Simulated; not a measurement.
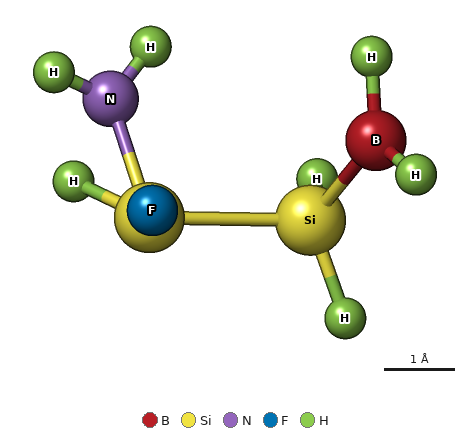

The starting structure (ball-and-stick view, seen at a tilt). Bond lengths as drawn: B–H 1.20 Å, B–Si 2.04 Å, F–Si 1.66 Å, H–N 1.01 Å, H–Si 1.49 to 1.62 Å, N–Si 1.89 Å and Si–Si 2.39 Å.

**Run report: BSi₂NH₇F, molecular dynamics (part 1 of 5)**

System: BSi₂NH₇F.
Method: RHF/cc-pVDZ.

It belongs to a series of runs on one base structure; here: dynamics from the highest image of the converged band.

Log
```
Engine: dft, x86_64-unknown-linux-gnu
Functional definition: HF
  exchange = exact_x
  correlation = 0
1220 factors; integrals over basis functions are off by at most 3.9e-4 eV
mean field evaluation 1: about -20688.6142 eV, gradient 3.6e1 eV
mean field evaluation 2: about -20688.7114 eV, gradient 3.6e1 eV
mean field evaluation 4: about -20692.1617 eV, gradient 3.7e0 eV
mean field evaluation 8: about -20692.2601 eV, gradient 4.2e-1 eV
mean field evaluation 16: about -20674.8280 eV, gradient 4.7e1 eV
mean field -20692.26159454 eV, -760.4265878807 hartree, gradient 2.0e-5 eV, S^2 0.000000; 0 other end points of the search recorded, 0 dependent functions left out
the calculation of the forces begins
reference -20692.26159454 eV, -760.4265878807 hartree; 28, 28 occupied and 85, 85 virtual orbitals, 1220 factors
md step     0: t =     0.00 fs  T =   300.0 K  F+E_penalty+E_count = -20692.26159454 eV  E_kin = 0.387780 eV  conserved = -20691.87381454 eV  (44 SCF iters)
these checks for a lower state are left out or cut short: starts, cluster_reference, orbital_swaps, neighbouring_geometries, increment
1220 factors; integrals over basis functions are off by at most 3.9e-4 eV
mean field -20692.24955545 eV, -760.4261454522 hartree, gradient 5.9e-5 eV, S^2 0.000000; 0 other end points of the search recorded, 0 dependent functions left out
the calculation of the forces begins
reference -20692.24955545 eV, -760.4261454522 hartree; 28, 28 occupied and 85, 85 virtual orbitals, 1220 factors
md step     1: t =     0.50 fs  T =   291.0 K  F+E_penalty+E_count = -20692.24955545 eV  E_kin = 0.376114 eV  conserved = -20691.87344132 eV  (37 SCF iters)
[... from here on the SCF iterations and repeated set-up lines of each step are left out, up to the last step ...]
md step     2: t =     1.00 fs  T =   267.2 K  F+E_penalty+E_count = -20692.21812753 eV  E_kin = 0.345364 eV  conserved = -20691.87276348 eV  (37 SCF iters)
md step     3: t =     1.50 fs  T =   236.4 K  F+E_penalty+E_count = -20692.17756618 eV  E_kin = 0.305519 eV  conserved = -20691.87204765 eV  (38 SCF iters)
md step     4: t =     2.00 fs  T =   206.9 K  F+E_penalty+E_count = -20692.13897518 eV  E_kin = 0.267475 eV  conserved = -20691.87150001 eV  (38 SCF iters)
md step     5: t =     2.50 fs  T =   185.5 K  F+E_penalty+E_count = -20692.11096098 eV  E_kin = 0.239720 eV  conserved = -20691.87124126 eV  (38 SCF iters)
md step     6: t =     3.00 fs  T =   175.1 K  F+E_penalty+E_count = -20692.09762208 eV  E_kin = 0.226312 eV  conserved = -20691.87130970 eV  (31 SCF iters)
md step     7: t =     3.50 fs  T =   175.0 K  F+E_penalty+E_count = -20692.09791000 eV  E_kin = 0.226247 eV  conserved = -20691.87166265 eV  (39 SCF iters)
md step     8: t =     4.00 fs  T =   181.2 K  F+E_penalty+E_count = -20692.10636580 eV  E_kin = 0.234199 eV  conserved = -20691.87216729 eV  (39 SCF iters)
md step     9: t =     4.50 fs  T =   187.8 K  F+E_penalty+E_count = -20692.11531773 eV  E_kin = 0.242715 eV  conserved = -20691.87260308 eV  (38 SCF iters)
md step    10: t =     5.00 fs  T =   190.1 K  F+E_penalty+E_count = -20692.11841011 eV  E_kin = 0.245700 eV  conserved = -20691.87271047 eV  (37 SCF iters)
md step    11: t =     5.50 fs  T =   187.4 K  F+E_penalty+E_count = -20692.11455644 eV  E_kin = 0.242230 eV  conserved = -20691.87232608 eV  (36 SCF iters)
md step    12: t =     6.00 fs  T =   184.6 K  F+E_penalty+E_count = -20692.11022207 eV  E_kin = 0.238670 eV  conserved = -20691.87155160 eV  (38 SCF iters)
md step    13: t =     6.50 fs  T =   191.0 K  F+E_penalty+E_count = -20692.11763622 eV  E_kin = 0.246853 eV  conserved = -20691.87078327 eV  (36 SCF iters)
md step    14: t =     7.00 fs  T =   215.3 K  F+E_penalty+E_count = -20692.14876991 eV  E_kin = 0.278317 eV  conserved = -20691.87045311 eV  (36 SCF iters)
md step    15: t =     7.50 fs  T =   261.7 K  F+E_penalty+E_count = -20692.20899129 eV  E_kin = 0.338329 eV  conserved = -20691.87066232 eV  (38 SCF iters)
md step    16: t =     8.00 fs  T =   328.4 K  F+E_penalty+E_count = -20692.29563008 eV  E_kin = 0.424509 eV  conserved = -20691.87112131 eV  (37 SCF iters)
md step    17: t =     8.50 fs  T =   410.6 K  F+E_penalty+E_count = -20692.40228441 eV  E_kin = 0.530792 eV  conserved = -20691.87149246 eV  (36 SCF iters)
md step    18: t =     9.00 fs  T =   504.6 K  F+E_penalty+E_count = -20692.52403831 eV  E_kin = 0.652284 eV  conserved = -20691.87175440 eV  (36 SCF iters)
md step    19: t =     9.50 fs  T =   608.1 K  F+E_penalty+E_count = -20692.65827358 eV  E_kin = 0.786037 eV  conserved = -20691.87223696 eV  (37 SCF iters)
md step    20: t =    10.00 fs  T =   717.2 K  F+E_penalty+E_count = -20692.80038036 eV  E_kin = 0.927100 eV  conserved = -20691.87328025 eV  (36 SCF iters)
md step    21: t =    10.50 fs  T =   823.5 K  F+E_penalty+E_count = -20692.93914430 eV  E_kin = 1.064458 eV  conserved = -20691.87468650 eV  (36 SCF iters)
md step    22: t =    11.00 fs  T =   916.1 K  F+E_penalty+E_count = -20693.05950685 eV  E_kin = 1.184117 eV  conserved = -20691.87539010 eV  (36 SCF iters)
md step    23: t =    11.50 fs  T =   992.1 K  F+E_penalty+E_count = -20693.15657657 eV  E_kin = 1.282339 eV  conserved = -20691.87423789 eV  (46 SCF iters)
md step    24: t =    12.00 fs  T =  1065.3 K  F+E_penalty+E_count = -20693.24909143 eV  E_kin = 1.377009 eV  conserved = -20691.87208228 eV  (36 SCF iters)
md step    25: t =    12.50 fs  T =  1155.5 K  F+E_penalty+E_count = -20693.36568411 eV  E_kin = 1.493594 eV  conserved = -20691.87208970 eV  (36 SCF iters)
md step    26: t =    13.00 fs  T =  1259.9 K  F+E_penalty+E_count = -20693.50403449 eV  E_kin = 1.628530 eV  conserved = -20691.87550400 eV  (35 SCF iters)
md step    27: t =    13.50 fs  T =  1344.2 K  F+E_penalty+E_count = -20693.61677501 eV  E_kin = 1.737514 eV  conserved = -20691.87926103 eV  (36 SCF iters)
md step    28: t =    14.00 fs  T =  1370.7 K  F+E_penalty+E_count = -20693.65194698 eV  E_kin = 1.771765 eV  conserved = -20691.88018215 eV  (36 SCF iters)
md step    29: t =    14.50 fs  T =  1329.3 K  F+E_penalty+E_count = -20693.59647417 eV  E_kin = 1.718289 eV  conserved = -20691.87818516 eV  (37 SCF iters)
md step    30: t =    15.00 fs  T =  1241.3 K  F+E_penalty+E_count = -20693.47944416 eV  E_kin = 1.604461 eV  conserved = -20691.87498284 eV  (37 SCF iters)
md step    31: t =    15.50 fs  T =  1142.3 K  F+E_penalty+E_count = -20693.34875890 eV  E_kin = 1.476580 eV  conserved = -20691.87217869 eV  (37 SCF iters)
md step    32: t =    16.00 fs  T =  1065.1 K  F+E_penalty+E_count = -20693.24735712 eV  E_kin = 1.376762 eV  conserved = -20691.87059556 eV  (37 SCF iters)
md step    33: t =    16.50 fs  T =  1029.0 K  F+E_penalty+E_count = -20693.20030520 eV  E_kin = 1.330036 eV  conserved = -20691.87026909 eV  (37 SCF iters)
md step    34: t =    17.00 fs  T =  1038.9 K  F+E_penalty+E_count = -20693.21367447 eV  E_kin = 1.342938 eV  conserved = -20691.87073686 eV  (37 SCF iters)
md step    35: t =    17.50 fs  T =  1090.5 K  F+E_penalty+E_count = -20693.28106403 eV  E_kin = 1.409569 eV  conserved = -20691.87149473 eV  (37 SCF iters)
md step    36: t =    18.00 fs  T =  1174.9 K  F+E_penalty+E_count = -20693.39107496 eV  E_kin = 1.518733 eV  conserved = -20691.87234200 eV  (36 SCF iters)
md step    37: t =    18.50 fs  T =  1282.0 K  F+E_penalty+E_count = -20693.53054555 eV  E_kin = 1.657106 eV  conserved = -20691.87343920 eV  (36 SCF iters)
md step    38: t =    19.00 fs  T =  1398.3 K  F+E_penalty+E_count = -20693.68253273 eV  E_kin = 1.807397 eV  conserved = -20691.87513617 eV  (36 SCF iters)
md step    39: t =    19.50 fs  T =  1504.0 K  F+E_penalty+E_count = -20693.82169172 eV  E_kin = 1.944062 eV  conserved = -20691.87762957 eV  (36 SCF iters)
md step    40: t =    20.00 fs  T =  1572.2 K  F+E_penalty+E_count = -20693.91255755 eV  E_kin = 2.032177 eV  conserved = -20691.88038032 eV  (36 SCF iters)
md step    41: t =    20.50 fs  T =  1576.7 K  F+E_penalty+E_count = -20693.91947280 eV  E_kin = 2.038012 eV  conserved = -20691.88146109 eV  (36 SCF iters)
md step    42: t =    21.00 fs  T =  1514.5 K  F+E_penalty+E_count = -20693.83588525 eV  E_kin = 1.957653 eV  conserved = -20691.87823213 eV  (36 SCF iters)
md step    43: t =    21.50 fs  T =  1429.2 K  F+E_penalty+E_count = -20693.71871579 eV  E_kin = 1.847382 eV  conserved = -20691.87133366 eV  (35 SCF iters)
md step    44: t =    22.00 fs  T =  1395.3 K  F+E_penalty+E_count = -20693.67123894 eV  E_kin = 1.803579 eV  conserved = -20691.86766020 eV  (36 SCF iters)
md step    45: t =    22.50 fs  T =  1449.0 K  F+E_penalty+E_count = -20693.74522284 eV  E_kin = 1.873035 eV  conserved = -20691.87218825 eV  (35 SCF iters)
md step    46: t =    23.00 fs  T =  1544.0 K  F+E_penalty+E_count = -20693.87537661 eV  E_kin = 1.995813 eV  conserved = -20691.87956379 eV  (36 SCF iters)
md step    47: t =    23.50 fs  T =  1599.8 K  F+E_penalty+E_count = -20693.95052045 eV  E_kin = 2.067893 eV  conserved = -20691.88262726 eV  (35 SCF iters)
md step    48: t =    24.00 fs  T =  1574.5 K  F+E_penalty+E_count = -20693.91585747 eV  E_kin = 2.035148 eV  conserved = -20691.88070902 eV  (36 SCF iters)
md step    49: t =    24.50 fs  T =  1480.7 K  F+E_penalty+E_count = -20693.79078720 eV  E_kin = 1.914008 eV  conserved = -20691.87677959 eV  (57 SCF iters)
md step    50: t =    25.00 fs  T =  1358.7 K  F+E_penalty+E_count = -20693.62956536 eV  E_kin = 1.756274 eV  conserved = -20691.87329171 eV  (35 SCF iters)
md step    51: t =    25.50 fs  T =  1247.7 K  F+E_penalty+E_count = -20693.48397000 eV  E_kin = 1.612818 eV  conserved = -20691.87115172 eV  (36 SCF iters)
md step    52: t =    26.00 fs  T =  1173.7 K  F+E_penalty+E_count = -20693.38738029 eV  E_kin = 1.517102 eV  conserved = -20691.87027804 eV  (37 SCF iters)
md step    53: t =    26.50 fs  T =  1147.9 K  F+E_penalty+E_count = -20693.35411940 eV  E_kin = 1.483779 eV  conserved = -20691.87034035 eV  (38 SCF iters)
md step    54: t =    27.00 fs  T =  1170.1 K  F+E_penalty+E_count = -20693.38358332 eV  E_kin = 1.512477 eV  conserved = -20691.87110586 eV  (37 SCF iters)
md step    55: t =    27.50 fs  T =  1231.0 K  F+E_penalty+E_count = -20693.46367267 eV  E_kin = 1.591195 eV  conserved = -20691.87247810 eV  (36 SCF iters)
md step    56: t =    28.00 fs  T =  1313.7 K  F+E_penalty+E_count = -20693.57255147 eV  E_kin = 1.698067 eV  conserved = -20691.87448464 eV  (36 SCF iters)
md step    57: t =    28.50 fs  T =  1394.0 K  F+E_penalty+E_count = -20693.67905104 eV  E_kin = 1.801923 eV  conserved = -20691.87712779 eV  (36 SCF iters)
md step    58: t =    29.00 fs  T =  1442.4 K  F+E_penalty+E_count = -20693.74433021 eV  E_kin = 1.864484 eV  conserved = -20691.87984591 eV  (36 SCF iters)
md step    59: t =    29.50 fs  T =  1432.7 K  F+E_penalty+E_count = -20693.73264121 eV  E_kin = 1.851853 eV  conserved = -20691.88078789 eV  (36 SCF iters)
md step    60: t =    30.00 fs  T =  1363.3 K  F+E_penalty+E_count = -20693.63966213 eV  E_kin = 1.762199 eV  conserved = -20691.87746303 eV  (37 SCF iters)
md step    61: t =    30.50 fs  T =  1279.1 K  F+E_penalty+E_count = -20693.52415633 eV  E_kin = 1.653331 eV  conserved = -20691.87082488 eV  (36 SCF iters)
md step    62: t =    31.00 fs  T =  1251.4 K  F+E_penalty+E_count = -20693.48554933 eV  E_kin = 1.617506 eV  conserved = -20691.86804321 eV  (35 SCF iters)
md step    63: t =    31.50 fs  T =  1306.3 K  F+E_penalty+E_count = -20693.56223849 eV  E_kin = 1.688556 eV  conserved = -20691.87368249 eV  (39 SCF iters)
md step    64: t =    32.00 fs  T =  1385.4 K  F+E_penalty+E_count = -20693.67236575 eV  E_kin = 1.790823 eV  conserved = -20691.88154294 eV  (37 SCF iters)
md step    65: t =    32.50 fs  T =  1402.9 K  F+E_penalty+E_count = -20693.69749273 eV  E_kin = 1.813388 eV  conserved = -20691.88410469 eV  (37 SCF iters)
md step    66: t =    33.00 fs  T =  1322.9 K  F+E_penalty+E_count = -20693.59089622 eV  E_kin = 1.710041 eV  conserved = -20691.88085553 eV  (37 SCF iters)
md step    67: t =    33.50 fs  T =  1174.1 K  F+E_penalty+E_count = -20693.39293709 eV  E_kin = 1.517596 eV  conserved = -20691.87534077 eV  (37 SCF iters)
md step    68: t =    34.00 fs  T =  1014.6 K  F+E_penalty+E_count = -20693.18236175 eV  E_kin = 1.311416 eV  conserved = -20691.87094543 eV  (37 SCF iters)
md step    69: t =    34.50 fs  T =   894.2 K  F+E_penalty+E_count = -20693.02498174 eV  E_kin = 1.155853 eV  conserved = -20691.86912904 eV  (36 SCF iters)
md step    70: t =    35.00 fs  T =   835.7 K  F+E_penalty+E_count = -20692.94961805 eV  E_kin = 1.080241 eV  conserved = -20691.86937719 eV  (39 SCF iters)
md step    71: t =    35.50 fs  T =   837.8 K  F+E_penalty+E_count = -20692.95338813 eV  E_kin = 1.082930 eV  conserved = -20691.87045826 eV  (39 SCF iters)
md step    72: t =    36.00 fs  T =   887.7 K  F+E_penalty+E_count = -20693.01902794 eV  E_kin = 1.147393 eV  conserved = -20691.87163479 eV  (38 SCF iters)
md step    73: t =    36.50 fs  T =   969.9 K  F+E_penalty+E_count = -20693.12652899 eV  E_kin = 1.253644 eV  conserved = -20691.87288524 eV  (36 SCF iters)
md step    74: t =    37.00 fs  T =  1067.7 K  F+E_penalty+E_count = -20693.25466218 eV  E_kin = 1.380119 eV  conserved = -20691.87454316 eV  (35 SCF iters)
md step    75: t =    37.50 fs  T =  1160.8 K  F+E_penalty+E_count = -20693.37720299 eV  E_kin = 1.500388 eV  conserved = -20691.87681472 eV  (37 SCF iters)
md step    76: t =    38.00 fs  T =  1224.1 K  F+E_penalty+E_count = -20693.46142066 eV  E_kin = 1.582268 eV  conserved = -20691.87915273 eV  (36 SCF iters)
md step    77: t =    38.50 fs  T =  1236.6 K  F+E_penalty+E_count = -20693.47815110 eV  E_kin = 1.598446 eV  conserved = -20691.87970530 eV  (36 SCF iters)
md step    78: t =    39.00 fs  T =  1201.6 K  F+E_penalty+E_count = -20693.42944289 eV  E_kin = 1.553158 eV  conserved = -20691.87628532 eV  (38 SCF iters)
md step    79: t =    39.50 fs  T =  1164.5 K  F+E_penalty+E_count = -20693.37547300 eV  E_kin = 1.505174 eV  conserved = -20691.87029936 eV  (37 SCF iters)
md step    80: t =    40.00 fs  T =  1189.9 K  F+E_penalty+E_count = -20693.40654922 eV  E_kin = 1.538121 eV  conserved = -20691.86842785 eV  (37 SCF iters)
md step    81: t =    40.50 fs  T =  1295.6 K  F+E_penalty+E_count = -20693.54869202 eV  E_kin = 1.674678 eV  conserved = -20691.87401358 eV  (56 SCF iters)
md step    82: t =    41.00 fs  T =  1422.8 K  F+E_penalty+E_count = -20693.72011985 eV  E_kin = 1.839071 eV  conserved = -20691.88104919 eV  (38 SCF iters)
md step    83: t =    41.50 fs  T =  1492.9 K  F+E_penalty+E_count = -20693.81290900 eV  E_kin = 1.929664 eV  conserved = -20691.88324495 eV  (38 SCF iters)
md step    84: t =    42.00 fs  T =  1473.1 K  F+E_penalty+E_count = -20693.78479559 eV  E_kin = 1.904128 eV  conserved = -20691.88066742 eV  (38 SCF iters)
md step    85: t =    42.50 fs  T =  1384.0 K  F+E_penalty+E_count = -20693.66555723 eV  E_kin = 1.788979 eV  conserved = -20691.87657864 eV  (39 SCF iters)
md step    86: t =    43.00 fs  T =  1267.9 K  F+E_penalty+E_count = -20693.51237235 eV  E_kin = 1.638903 eV  conserved = -20691.87346887 eV  (38 SCF iters)
md step    87: t =    43.50 fs  T =  1160.3 K  F+E_penalty+E_count = -20693.37176922 eV  E_kin = 1.499830 eV  conserved = -20691.87193951 eV  (38 SCF iters)
md step    88: t =    44.00 fs  T =  1080.4 K  F+E_penalty+E_count = -20693.26797390 eV  E_kin = 1.396491 eV  conserved = -20691.87148289 eV  (38 SCF iters)
md step    89: t =    44.50 fs  T =  1034.3 K  F+E_penalty+E_count = -20693.20844234 eV  E_kin = 1.336886 eV  conserved = -20691.87155606 eV  (37 SCF iters)
md step    90: t =    45.00 fs  T =  1020.9 K  F+E_penalty+E_count = -20693.19152563 eV  E_kin = 1.319576 eV  conserved = -20691.87194962 eV  (38 SCF iters)
md step    91: t =    45.50 fs  T =  1034.6 K  F+E_penalty+E_count = -20693.21002119 eV  E_kin = 1.337325 eV  conserved = -20691.87269627 eV  (38 SCF iters)
md step    92: t =    46.00 fs  T =  1065.5 K  F+E_penalty+E_count = -20693.25126290 eV  E_kin = 1.377316 eV  conserved = -20691.87394654 eV  (37 SCF iters)
md step    93: t =    46.50 fs  T =  1098.6 K  F+E_penalty+E_count = -20693.29574251 eV  E_kin = 1.420013 eV  conserved = -20691.87572981 eV  (37 SCF iters)
md step    94: t =    47.00 fs  T =  1114.6 K  F+E_penalty+E_count = -20693.31819297 eV  E_kin = 1.440717 eV  conserved = -20691.87747583 eV  (37 SCF iters)
md step    95: t =    47.50 fs  T =  1099.2 K  F+E_penalty+E_count = -20693.29822963 eV  E_kin = 1.420811 eV  conserved = -20691.87741890 eV  (37 SCF iters)
md step    96: t =    48.00 fs  T =  1060.9 K  F+E_penalty+E_count = -20693.24526703 eV  E_kin = 1.371329 eV  conserved = -20691.87393753 eV  (38 SCF iters)
md step    97: t =    48.50 fs  T =  1043.5 K  F+E_penalty+E_count = -20693.21774349 eV  E_kin = 1.348866 eV  conserved = -20691.86887726 eV  (37 SCF iters)
md step    98: t =    49.00 fs  T =  1100.2 K  F+E_penalty+E_count = -20693.29044521 eV  E_kin = 1.422142 eV  conserved = -20691.86830321 eV  (37 SCF iters)
md step    99: t =    49.50 fs  T =  1234.3 K  F+E_penalty+E_count = -20693.46992978 eV  E_kin = 1.595405 eV  conserved = -20691.87452445 eV  (38 SCF iters)
md step   100: t =    50.00 fs  T =  1379.8 K  F+E_penalty+E_count = -20693.66527034 eV  E_kin = 1.783581 eV  conserved = -20691.88168903 eV  (37 SCF iters)
md step   101: t =    50.50 fs  T =  1457.6 K  F+E_penalty+E_count = -20693.76809941 eV  E_kin = 1.884099 eV  conserved = -20691.88400015 eV  (37 SCF iters)
md step   102: t =    51.00 fs  T =  1435.7 K  F+E_penalty+E_count = -20693.73705589 eV  E_kin = 1.855732 eV  conserved = -20691.88132434 eV  (38 SCF iters)
md step   103: t =    51.50 fs  T =  1337.2 K  F+E_penalty+E_count = -20693.60525903 eV  E_kin = 1.728467 eV  conserved = -20691.87679246 eV  (37 SCF iters)
md step   104: t =    52.00 fs  T =  1209.3 K  F+E_penalty+E_count = -20693.43666486 eV  E_kin = 1.563196 eV  conserved = -20691.87346866 eV  (37 SCF iters)
md step   105: t =    52.50 fs  T =  1089.6 K  F+E_penalty+E_count = -20693.28081916 eV  E_kin = 1.408475 eV  conserved = -20691.87234457 eV  (37 SCF iters)
md step   106: t =    53.00 fs  T =   992.7 K  F+E_penalty+E_count = -20693.15571637 eV  E_kin = 1.283167 eV  conserved = -20691.87254944 eV  (37 SCF iters)
md step   107: t =    53.50 fs  T =   917.8 K  F+E_penalty+E_count = -20693.05908598 eV  E_kin = 1.186329 eV  conserved = -20691.87275693 eV  (38 SCF iters)
md step   108: t =    54.00 fs  T =   862.4 K  F+E_penalty+E_count = -20692.98727175 eV  E_kin = 1.114789 eV  conserved = -20691.87248325 eV  (38 SCF iters)
md step   109: t =    54.50 fs  T =   828.6 K  F+E_penalty+E_count = -20692.94307476 eV  E_kin = 1.071012 eV  conserved = -20691.87206253 eV  (38 SCF iters)
md step   110: t =    55.00 fs  T =   819.7 K  F+E_penalty+E_count = -20692.93160025 eV  E_kin = 1.059504 eV  conserved = -20691.87209641 eV  (38 SCF iters)
md step   111: t =    55.50 fs  T =   834.5 K  F+E_penalty+E_count = -20692.95168933 eV  E_kin = 1.078639 eV  conserved = -20691.87305041 eV  (39 SCF iters)
md step   112: t =    56.00 fs  T =   862.2 K  F+E_penalty+E_count = -20692.98945778 eV  E_kin = 1.114524 eV  conserved = -20691.87493413 eV  (38 SCF iters)
md step   113: t =    56.50 fs  T =   883.8 K  F+E_penalty+E_count = -20693.01925444 eV  E_kin = 1.142388 eV  conserved = -20691.87686677 eV  (38 SCF iters)
md step   114: t =    57.00 fs  T =   882.7 K  F+E_penalty+E_count = -20693.01797899 eV  E_kin = 1.141033 eV  conserved = -20691.87694601 eV  (38 SCF iters)
md step   115: t =    57.50 fs  T =   865.1 K  F+E_penalty+E_count = -20692.99213549 eV  E_kin = 1.118274 eV  conserved = -20691.87386175 eV  (38 SCF iters)
md step   116: t =    58.00 fs  T =   867.7 K  F+E_penalty+E_count = -20692.99177739 eV  E_kin = 1.121547 eV  conserved = -20691.87023042 eV  (38 SCF iters)
md step   117: t =    58.50 fs  T =   926.5 K  F+E_penalty+E_count = -20693.06905021 eV  E_kin = 1.197608 eV  conserved = -20691.87144251 eV  (38 SCF iters)
md step   118: t =    59.00 fs  T =  1027.4 K  F+E_penalty+E_count = -20693.20554311 eV  E_kin = 1.328079 eV  conserved = -20691.87746447 eV  (37 SCF iters)
md step   119: t =    59.50 fs  T =  1108.5 K  F+E_penalty+E_count = -20693.31473924 eV  E_kin = 1.432819 eV  conserved = -20691.88192055 eV  (35 SCF iters)
md step   120: t =    60.00 fs  T =  1120.0 K  F+E_penalty+E_count = -20693.32891758 eV  E_kin = 1.447732 eV  conserved = -20691.88118518 eV  (36 SCF iters)
```

Run time: the run behind this (12 atoms in its input) took 6.2 min of wall time on 2 threads of Intel Xeon at 2.6 GHz (Ice Lake), with a peak memory of 0.27 GiB. Command: `dft run input.yaml --threads 2 --pin off --max-ram 3072MiB --backend cpu --events-out ev --progress --plain --runs-dir out`. The host was shared with other jobs. The program was a development build.
